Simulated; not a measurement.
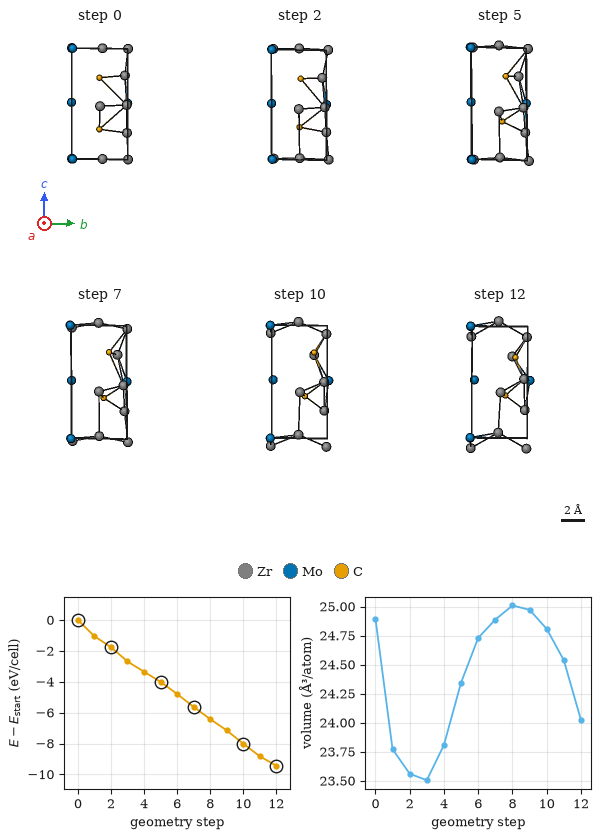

Frames of a relaxation of a crystal of Zr$_{3}$MoC (a generated structure, set up in P1) (coarse preliminary run), marked on the history of the run. The picture is a ball-and-stick view of the cell of the calculation, seen along the a axis.

Theory: DFT PBE, scalar-relativistic, plane waves, PAW. Settings: plane-wave cutoff 420 eV; k-point mesh 4 × 4 × 2; occupations gaussian; smearing width 0.1 eV; no spin polarisation; cell and atoms relaxed; force threshold 0.015 eV/Å; at most 120 steps.

What happens along the run?

Answer. The run was cut off at its time limit before the relaxation converged, so the last structure is only a point on the way. Over 12 geometry steps the energy falls by 9.437 eV per cell of the calculation. Largest force component: 2.6 eV/Å at the start, 1.4 eV/Å at the end. Pressure: −1.65 GPa at the start and −0.54 GPa at the end. The atom that moves furthest relative to the cell is a C atom (1.41 Å roughly along +b). Largest moves by element: C 1.41 Å, Zr 1.15 Å, Mo 0.32 Å. The drawn cell changes as follows: a 5.084 → 4.915 Å (−3.3 %), b 4.981 → 4.937 Å (−0.9 %), c 9.832 → 9.901 Å (+0.7 %), α 90.9° → 90.3°, β 90.3° → 89.3°; the volume changes by −3.5 %. Some distances before and after: C–Zr 3.613 → 2.068 Å, C–Zr 3.440 → 2.073 Å, Zr–Zr 3.963 → 5.112 Å, Zr–Zr 4.695 → 3.583 Å. New near contacts form: C–Zr (3.61 → 2.07 Å). Bond angles that change, for instance: Zr–Mo–Zr 103.4° → 152.6°, Zr–Mo–Zr 172.1° → 130.8°, Zr–Mo–Zr 177.1° → 139.2°. The space group stays P1 (No. 1). From step 0 to 2: a C atom moves most (0.28 Å), volume −5.4 %, energy −1.757 eV per cell of the calculation. From step 2 to 5: a C atom moves most (0.51 Å), volume +3.3 %, energy −2.248 eV per cell of the calculation. From step 5 to 7: a C atom moves most (0.39 Å), volume +2.2 %, energy −1.618 eV per cell of the calculation. From step 7 to 10: a Zr atom moves most (0.49 Å), volume −0.3 %, energy −2.384 eV per cell of the calculation. From step 10 to 12: a C atom moves most (0.39 Å), volume −3.2 %, energy −1.430 eV per cell of the calculation.

```json
{"step": "0", "E − E(0), meV/atom": "0.00", "largest force component, eV/Å": "2.5673", "pressure, GPa": "-1.65", "volume, Å³/atom": "24.896"}
{"step": "1", "E − E(0), meV/atom": "-105.05", "largest force component, eV/Å": "0.8027", "pressure, GPa": "0.22", "volume, Å³/atom": "23.772"}
{"step": "2", "E − E(0), meV/atom": "-175.65", "largest force component, eV/Å": "1.0394", "pressure, GPa": "1.05", "volume, Å³/atom": "23.561"}
{"step": "3", "E − E(0), meV/atom": "-268.56", "largest force component, eV/Å": "1.2377", "pressure, GPa": "2.19", "volume, Å³/atom": "23.505"}
{"step": "4", "E − E(0), meV/atom": "-334.67", "largest force component, eV/Å": "1.0164", "pressure, GPa": "3.88", "volume, Å³/atom": "23.809"}
{"step": "5", "E − E(0), meV/atom": "-400.48", "largest force component, eV/Å": "1.4856", "pressure, GPa": "2.57", "volume, Å³/atom": "24.345"}
{"step": "6", "E − E(0), meV/atom": "-478.98", "largest force component, eV/Å": "1.2972", "pressure, GPa": "1.17", "volume, Å³/atom": "24.730"}
{"step": "7", "E − E(0), meV/atom": "-562.29", "largest force component, eV/Å": "1.7409", "pressure, GPa": "0.15", "volume, Å³/atom": "24.887"}
{"step": "8", "E − E(0), meV/atom": "-641.69", "largest force component, eV/Å": "1.7932", "pressure, GPa": "-0.31", "volume, Å³/atom": "25.009"}
{"step": "9", "E − E(0), meV/atom": "-714.72", "largest force component, eV/Å": "1.9604", "pressure, GPa": "0.05", "volume, Å³/atom": "24.972"}
{"step": "10", "E − E(0), meV/atom": "-800.69", "largest force component, eV/Å": "2.8267", "pressure, GPa": "-0.79", "volume, Å³/atom": "24.808"}
{"step": "11", "E − E(0), meV/atom": "-882.29", "largest force component, eV/Å": "1.9156", "pressure, GPa": "-1.29", "volume, Å³/atom": "24.537"}
{"step": "12", "E − E(0), meV/atom": "-943.67", "largest force component, eV/Å": "1.3836", "pressure, GPa": "-0.54", "volume, Å³/atom": "24.023"}
```

Time and hardware: the PBE cell relaxation behind this (10 atoms in its input) was stopped at its time limit after 5.3 min of wall time on one thread of Intel Xeon Platinum 8375C (Ice Lake), with a peak memory of 0.66 GiB. The command was `dft run input.yaml --threads 1 --pin off --max-ram 2048MiB --backend cpu --events-out ev --progress --plain --runs-dir out`. The host was shared with other jobs. The program was a development build.
